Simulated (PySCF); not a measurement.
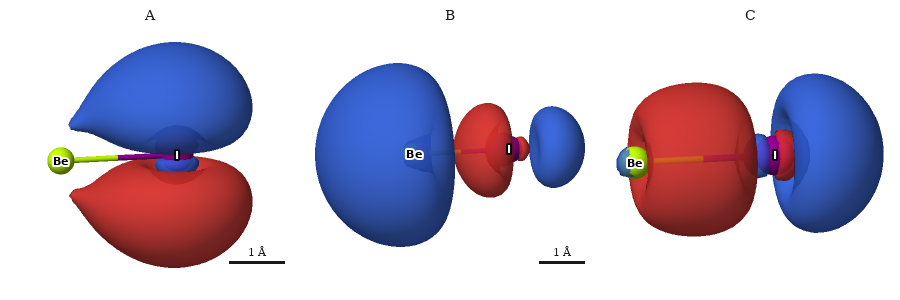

*BeI (doublet). Three frontier β-spin orbitals, each drawn at the value that holds 80 % of its norm (blue and red are the two phases), in no order; of a degenerate pair one member is drawn.*

Core potentials replace the inner electrons of I.

Level of theory: PBE0/def2-SVP, non-relativistic Hamiltonian with scalar-relativistic core potentials where named, at a bond length of 2.211 Å in PySCF.

Question: Label each orbital by symmetry, say whether it is occupied, and order them by energy.

Answer: Orbital C: σ, occupied in this spin, −9.92 eV; mainly on I (75 %).
Orbital A: π, occupied in this spin, −8.02 eV; mainly on I (95 %).
Orbital B: σ, empty in this spin, −2.31 eV; mainly on Be (95 %).
